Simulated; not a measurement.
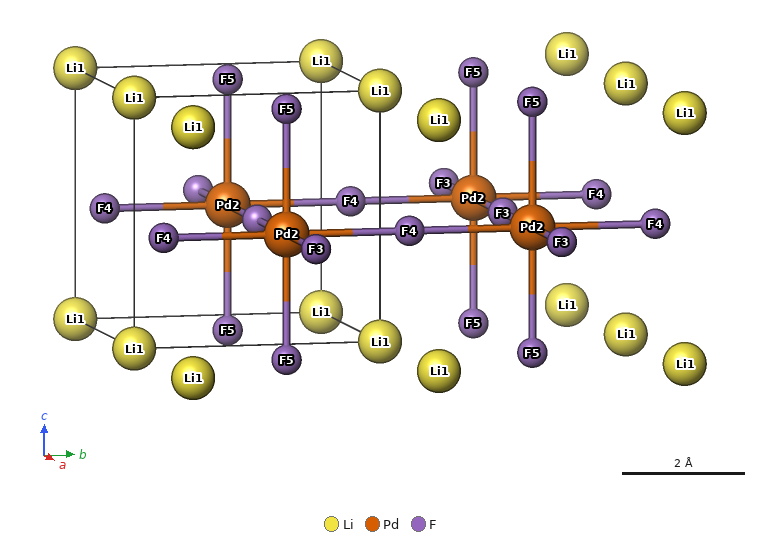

**Figure 1.** The input geometry (ball-and-stick view of the cell of the calculation, repeated 2 × 2 × 1, seen slightly off an axis; atoms are numbered from 1 in the order of the input).

Geometry relaxation, with input and output: LiPdF3 (part 1 of 2)

- system: LiPdF3 (Pm-3m, 5 atoms in the cell)
- method: DFT, r2SCAN+rVV10, plane waves, PAW, no spin polarisation

The structure was built on a prototype by a generator; it need not be a known phase. The geometry comes from this level: PBEsol. Figures and captions count atoms from 1; the log counts them from 0 in places.

Input:
```yaml
crystal:
  lattice:
    - [4.1767035375, 0.0, 0.0]
    - [0.0, 4.1767035375, 0.0]
    - [0.0, 0.0, 4.1767035375]
  atoms:
    - { symbol: Li, position: [0.0, 0.0, 0.0] }
    - { symbol: Pd, position: [0.5, 0.5, 0.5] }
    - { symbol: F, position: [0.0, 0.5, 0.5] }
    - { symbol: F, position: [0.5, 0.0, 0.5] }
    - { symbol: F, position: [0.5, 0.5, 0.0] }
kpoints:
  mp_grid: { grid: [6, 6, 6] }
hamiltonian:
  xc: r2scan
  dispersion: rvv10
scf:
  occupations: { method: fermi_dirac, width: 0.03 }
relax:
  f_tol: 0.01
  cell: {}
  max_steps: 120
output:
  write_density: true
  write_potential: true
  elf: true
  volumetric_format: npy
```

Run on 2 threads of Intel Xeon @ 2.50GHz (Skylake/Cascade Lake), 189 GiB of memory available, shared host.

Launch command:
```bash
dft run input.yaml --threads 2 --pin off --max-ram 2211MiB --backend cpu --events-out ev --progress --plain --runs-dir out
```

Log:
```
Engine: dft, x86_64-unknown-linux-gnu
Pseudopotentials: kind: paw
Pseudopotential: Li, paw, valence charge 3, recommended cutoff 500 eV (meta_gga), Li.paw
Pseudopotential: Pd, paw, valence charge 18, recommended cutoff 500 eV (meta_gga), Pd.paw
Pseudopotential: F, paw, valence charge 7, recommended cutoff 500 eV (meta_gga), F.paw
Functional definition: r2SCAN+rVV10
  parameter k0 = 0.174
  parameter k1 = 0.065
  parameter a1 = 4.9479
  exchange = r2scan_x(k0 = k0, k1 = k1, a1 = a1)
  correlation = r2scan_c + rvv10(11.95, 0.0093)
Crystal: 5 atoms, lattice volume = 72.862 Å³
Basis set: ecut = 500 eV, 1839 PW (Γ), exchange–correlation on 144×144×144 points (64 copies of the dense FFT grid, shifted against one another)
Bands: 26, of which v1, the nominal top of the filled ones, is band 21 counted from 1 (20 counted from 0)
Symmetry: 48 space group operations
Space group: Pm-3m (ITA 221), of the structure as read, at distance tolerance 4.2e-5 Å
k-points: 20 of 216
Non-local potential: Li, projectors of the file, l = 0: 3, l = 1: 2, l = 2: 1
Non-local potential: Pd, projectors of the file, l = 0: 2, l = 1: 2, l = 2: 2, l = 3: 1
Non-local potential: F, projectors of the file, l = 0: 2, l = 1: 2, l = 2: 1
PAW form: soft (Blöchl's): semilocal exchange-correlation on the pseudo side does not see the compensation charge
rVV10 density: all electrons in the spheres
PAW frozen core: Pd, regenerated for the run's functional (the file was generated under x = pbe(κ = 0.804, μ = 0.2195149727645171), c = pbe(β = 0.06672455060314922))
PAW frozen core: F, regenerated for the run's functional (the file was generated under x = pbe(κ = 0.804, μ = 0.2195149727645171), c = pbe(β = 0.06672455060314922))
PAW one-centre angular grid: Li, 302 points (default); XC on 327 of its mesh's 2665 points in the sphere
PAW one-centre angular grid: Pd, 590 points (default); XC on 160 Gauss nodes
PAW one-centre angular grid: F, 302 points (default); XC on 160 Gauss nodes
Initial density: superposition of atomic densities (neutral atoms: chi_scale 0, normalization atom), corrected by the library's trained network
Initial wavefunctions: pseudopotential atomic-orbital guess
Functional: x = r2scan, c = r2scan + rvv10(b = 11.95, C = 0.0093); τ floored in thin density (d = 2e-4 eV/Å³)
SCF iter   1: F=—  HF=-9617.001022 eV  |F-HF|=—  |Δ(HF+E_count)|=         —  Δρ=1.07e-2  dr2=4.57e-2  dr2_τ=1.15e-1  ethr=1.77e-3  ⟨swp⟩=6.2  Hψ=2316  notcnv=0
preconditioner: auto → LDOS  [insulator: Δε(μ)=0.089 eV  Ē_g=13.777 eV  σ=0.030 eV  W_gap=0.54  n_scr=18 (ndim 8)  ℏωp=24.6 eV  f_vac=0.286  D(μ)=1.12/eV (n_scr^D=6)  ε∞_Penn≈4.2  β→1.0]
SCF iter   2: F=—  HF=-9617.071816 eV  |F-HF|=—  |Δ(HF+E_count)|=   7.08e-2  Δρ=7.62e-3  dr2=2.46e-2  dr2_τ=2.35e-3  ethr=1.09e-4  ⟨swp⟩=3.0  Hψ=1155  notcnv=0  defer=12
SCF iter   3: F=—  HF=-9617.063862 eV  |F-HF|=—  |Δ(HF+E_count)|=   7.95e-3  Δρ=2.23e-3  dr2=2.42e-3  dr2_τ=1.64e-4  ethr=5.86e-5  ⟨swp⟩=2.0  Hψ=917  notcnv=0  defer=12
SCF iter   4: F=—  HF=-9617.063248 eV  |F-HF|=—  |Δ(HF+E_count)|=   6.13e-4  Δρ=5.41e-4  dr2=1.39e-4  dr2_τ=1.19e-5  ethr=5.76e-6  ⟨swp⟩=2.0  Hψ=849  notcnv=0  defer=12
SCF iter   5: F=—  HF=-9617.063215 eV  |F-HF|=—  |Δ(HF+E_count)|=   3.29e-5  Δρ=5.73e-5  dr2=8.02e-7  dr2_τ=2.43e-7  ethr=3.31e-7  ⟨swp⟩=2.0  Hψ=724  notcnv=0  defer=12
SCF iter   6: F=—  HF=-9617.063213 eV  |F-HF|=—  |Δ(HF+E_count)|=   2.05e-6  Δρ=8.01e-6  dr2=2.40e-8  dr2_τ=5.70e-9  ethr=2.38e-10  ⟨swp⟩=8.0  Hψ=3102  notcnv=0
SCF iter   7: F=-9617.063213 eV  HF=-9617.063213 eV  |F-HF|=1.09e-11  |Δ(HF+E_count)|=   2.10e-9  Δρ=5.61e-7  dr2=6.95e-11  dr2_τ=1.94e-11  ethr=5.71e-11  ⟨swp⟩=5.0  Hψ=2951  notcnv=0
SCF 1 converged in 7 iterations: F = -9617.063213 eV  dr2 = 6.95e-11
  greatest PAW one-centre occupation: 1.004 electrons in one spin orbital (limit 2), on the Pd atom at site 1 (counted from 0), in its partial waves of l = 0
relax step   1: F+E_penalty+E_count = -9617.06321339 eV  Δ(F+E_penalty+E_count) = +0.000e0 eV  max|allowed force component| = 1.143e-28 eV/Å  Δτ_max = 0.0000 Å  P = +0.314 GPa  Ω = 72.862 Å³  (7 SCF iters, dr2 threshold 1.00e-7 eV, accepted)
Crystal: 5 atoms, lattice volume = 73.069 Å³
Basis set: ecut = 500 eV, 1863 PW (Γ), exchange–correlation on 144×144×144 points (64 copies of the dense FFT grid, shifted against one another)
rVV10 density: all electrons in the spheres
Initial density: handed on by an earlier stage of this run
Initial wavefunctions: those handed on with the density
iter 1 solved again at ethr=2.45e-7 eV; its pass at ethr=3.10e-3 eV (dr2=1.03e-4 eV) is discarded
SCF iter   1: F=—  HF=-9617.062883 eV  |F-HF|=—  |Δ(HF+E_count)|=         —  Δρ=2.86e-4  dr2=7.21e-5  dr2_τ=3.72e-4  ethr=2.45e-7  ⟨swp⟩=2.0  Hψ=2534  notcnv=0
preconditioner: auto → LDOS  [insulator: Δε(μ)=0.089 eV  Ē_g=13.576 eV  σ=0.030 eV  W_gap=0.54  n_scr=18 (ndim 8)  ℏωp=24.6 eV  f_vac=0.293  D(μ)=1.12/eV (n_scr^D=6)  ε∞_Penn≈4.3  β→1.0]
SCF iter   2: F=—  HF=-9617.063281 eV  |F-HF|=—  |Δ(HF+E_count)|=   3.98e-4  Δρ=8.48e-5  dr2=2.10e-6  dr2_τ=2.82e-6  ethr=1.72e-7  ⟨swp⟩=2.0  Hψ=919  notcnv=0
SCF iter   3: F=—  HF=-9617.063281 eV  |F-HF|=—  |Δ(HF+E_count)|=   7.27e-8  Δρ=3.37e-5  dr2=4.12e-7  dr2_τ=4.19e-8  ethr=5.87e-10  ⟨swp⟩=8.2  Hψ=3275  notcnv=0
SCF iter   4: F=-9617.063281 eV  HF=-9617.063281 eV  |F-HF|=1.93e-8  |Δ(HF+E_count)|=   9.88e-8  Δρ=7.49e-6  dr2=2.68e-8  dr2_τ=2.99e-9  ethr=5.87e-10  ⟨swp⟩=7.5  Hψ=2948  notcnv=0
SCF 2 converged in 4 iterations: F = -9617.063281 eV  dr2 = 2.68e-8
relax step   2: F+E_penalty+E_count = -9617.06328091 eV  Δ(F+E_penalty+E_count) = -6.753e-5 eV  max|allowed force component| = 1.276e-29 eV/Å  Δτ_max = 0.0000 Å  P = +0.076 GPa  Ω = 73.069 Å³  energy of the carried Pulay correction = -1.840e-4 eV  (4 SCF iters, dr2 threshold 2.47e-7 eV, accepted)
Crystal: 5 atoms, lattice volume = 73.135 Å³
rVV10 density: all electrons in the spheres
iter 1 solved again at ethr=2.64e-8 eV; its pass at ethr=3.10e-3 eV (dr2=1.11e-5 eV) is discarded
SCF iter   1: F=—  HF=-9617.063197 eV  |F-HF|=—  |Δ(HF+E_count)|=         —  Δρ=9.32e-5  dr2=7.67e-6  dr2_τ=3.86e-5  ethr=2.64e-8  ⟨swp⟩=2.0  Hψ=2492  notcnv=0
SCF iter   2: F=—  HF=-9617.063238 eV  |F-HF|=—  |Δ(HF+E_count)|=   4.12e-5  Δρ=2.59e-5  dr2=1.70e-7  dr2_τ=2.98e-7  ethr=1.83e-8  ⟨swp⟩=2.0  Hψ=841  notcnv=0
SCF iter   3: F=-9617.063238 eV  HF=-9617.063238 eV  |F-HF|=5.54e-9  |Δ(HF+E_count)|=   6.89e-9  Δρ=5.05e-6  dr2=9.88e-9  dr2_τ=1.25e-9  ethr=3.47e-11  ⟨swp⟩=7.6  Hψ=2959  notcnv=0
SCF 3 converged in 3 iterations: F = -9617.063238 eV  dr2 = 9.88e-9
relax step   3: F+E_penalty+E_count = -9617.06323775 eV  Δ(F+E_penalty+E_count) = +4.317e-5 eV  max|allowed force component| = 3.967e-29 eV/Å  Δτ_max = 0.0000 Å  P = +0.000 GPa  Ω = 73.135 Å³  energy of the carried Pulay correction = -2.431e-4 eV  (3 SCF iters, dr2 threshold 1.46e-8 eV, accepted)
rVV10 density: all electrons in the spheres
Initial wavefunctions: pseudopotential atomic-orbital guess (no wavefunctions were taken with the density)
iter 1 solved again at ethr=3.72e-7 eV; its pass at ethr=3.10e-3 eV (dr2=1.56e-4 eV) is discarded
SCF iter   1: F=—  HF=-9617.063509 eV  |F-HF|=—  |Δ(HF+E_count)|=         —  Δρ=1.88e-5  dr2=3.94e-8  dr2_τ=1.40e-7  ethr=3.72e-7  ⟨swp⟩=3.0  Hψ=3446  notcnv=0
eigensolver tolerance schedule: the retry pair's looser diagonalisation over-reported the residual by 3968.96 of it (diagonalisation noise at 0.91 of the residual, at the tolerance the schedule requests for it); recorded, not acted on — ethr = c·dr2/N_el stays at c = 1.0e-1
preconditioner: auto → LDOS  [insulator: Δε(μ)=0.089 eV  Ē_g=13.579 eV  σ=0.030 eV  W_gap=0.54  n_scr=18 (ndim 8)  ℏωp=24.6 eV  f_vac=0.293  D(μ)=1.12/eV (n_scr^D=6)  ε∞_Penn≈4.3  β→1.0]
SCF iter   2: F=—  HF=-9617.063510 eV  |F-HF|=—  |Δ(HF+E_count)|=   8.88e-8  Δρ=4.63e-6  dr2=9.53e-9  dr2_τ=2.00e-9  ethr=9.38e-11  ⟨swp⟩=2.2  Hψ=953  notcnv=0
SCF iter   3: F=—  HF=-9617.063510 eV  |F-HF|=—  |Δ(HF+E_count)|=   3.00e-9  Δρ=9.43e-7  dr2=3.60e-10  dr2_τ=1.13e-10  ethr=2.27e-11  ⟨swp⟩=2.0  Hψ=941  notcnv=0
SCF iter   4: F=—  HF=-9617.063510 eV  |F-HF|=—  |Δ(HF+E_count)|=  6.55e-11  Δρ=6.32e-7  dr2=1.58e-10  dr2_τ=1.68e-11  ethr=1.00e-12  ⟨swp⟩=6.0  Hψ=2480  notcnv=0
SCF iter   5: F=-9617.063510 eV  HF=-9617.063510 eV  |F-HF|=7.28e-12  |Δ(HF+E_count)|=  5.09e-11  Δρ=6.44e-8  dr2=1.30e-12  dr2_τ=6.13e-13  ethr=1.00e-12  ⟨swp⟩=4.2  Hψ=2477  notcnv=0
SCF 4 converged in 5 iterations: F = -9617.063510 eV  dr2 = 1.30e-12
relax step   4: F+E_penalty+E_count = -9617.06350957 eV  Δ(F+E_penalty+E_count) = -2.718e-4 eV  max|allowed force component| = 7.066e-29 eV/Å  Δτ_max = 0.0000 Å  P = -0.001 GPa  Ω = 73.135 Å³  stress off target by 1.17e-3 GPa  SCF on the basis re-selected at this cell (its energy is not comparable with the rows above)  (5 SCF iters)
```

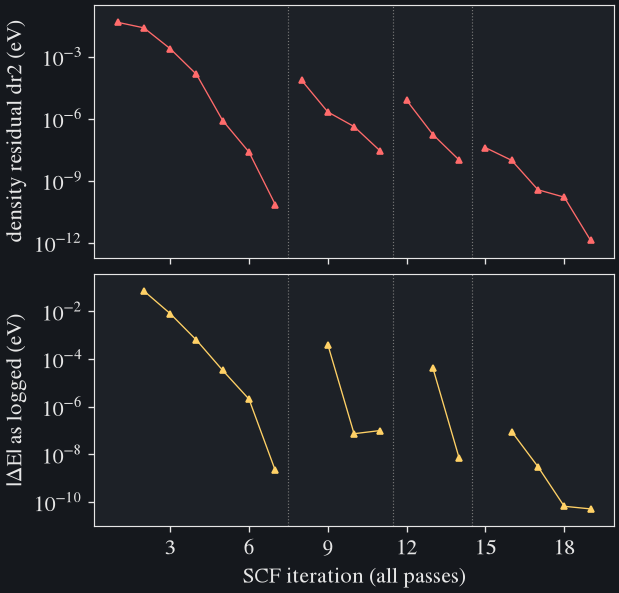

**Figure 2.** Convergence of the self-consistent field: density residual dr2 and size of the energy change against the SCF iteration. The dotted lines part the SCF passes of the relaxation: geometry steps, rejected trials and re-solves on a re-selected basis. The passes take 7, 4, 3 and 5 iterations.

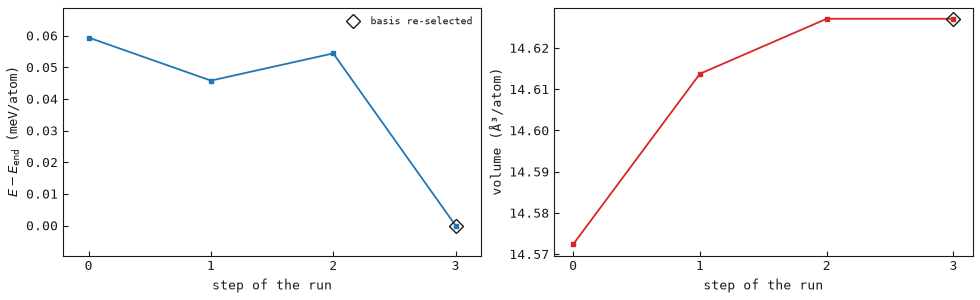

**Figure 3.** Progress of the relaxation, step by step (the first geometry is step 0 here and step 1 in the log). The atoms keep their places relative to the cell (all moves are under 0.005 Å). The volume changes by +0.4 %, with a = b = c 4.177 → 4.182 Å (+0.1 %). The space group stays Pm-3m (No. 221). After 2 geometry steps the energy has fallen by next to nothing (0.0 meV per atom). All forces vanish by symmetry, so only the cell relaxes. Pressure: 0.31 GPa at the start and 0.00 GPa at the end. A last SCF at the same geometry on a re-selected plane-wave basis shifts the energy by −0.1 meV per atom.

```
basis re-selected at this cell: Δ(F+E_penalty+E_count) = -2.718e-4 eV, ΔP = -0.001 GPa vs the last step (what re-selecting the basis moved, of the pressure what is left beyond the Pulay correction that the steps carried, after the strain that the cell walked since its last selection, with what the two solves' SCF thresholds leave and, on support functions, any second-order correction that the steps lacked; it is no measure of the basis error at this ecutwfc). This SCF's stress stands 1.17e-3 GPa from its target on what of the cell is left free (relax.cell.stress_tol is 5.00e-2 GPa) and its largest allowed force component is 7.07e-29 eV/Å (relax.f_tol is 1.00e-2 eV/Å): within both
SCF converged after 5 iterations
Free energy (F): -9617.063510 eV
Harris-Foulkes:  -9617.063510 eV  (|F-HF|=7.28e-12)
Internal energy: -9617.059856 eV  (E = F + TS)
E sigma→0 (E₀):  -9617.061683 eV
Entropy (-TS):   -0.003653 eV (-0.731 meV/atom)
Fermi energy:    5.373849 eV
--- Per-component energies (eV) ---
  E_band       = -626.780782
  E_kinetic    = 1154.355321
  E_local      = -5594.685820  (includes V_loc(G=0)·N_el)
  E_nonlocal   = 406.462904
  E_hartree    = 2261.919224
  E_xc         = -402.377160
  E_vxc        = -590.074893  (∫ρ·V_xc dr)
  E_paw        = -4402.272723  (= ΣΔE_a)
  E_vpaw       = -570.074910  (= ΣTr[D̂ρ^β])
  E_aug_tail   = 0.001942  (compensation charges beyond the density's cutoff)
  E_vtau       = 43.396296  (kinetic-family band-sum trace: ∫τ·v_τ [+ j·A + Jᵃ·Aᵃ] dr)
  E_ewald      = -3039.917284
  E_core_change = -0.546261  (= ΣΔE_core)
  E_smearing   = -0.003653  (= −TS)
  E_closure    = -0.000000  (closes the sum)
  Σ components = -9617.063510   (vs F -9617.063510, Δ=0.00e0)
```

Time and hardware: the r2SCAN+rVV10 relaxation behind this (5 atoms in its input) took 45 s of wall time on 2 threads of Intel Xeon at 2.5 GHz (Skylake/Cascade Lake). The machine was shared, so the time is rough. The program was a development build.
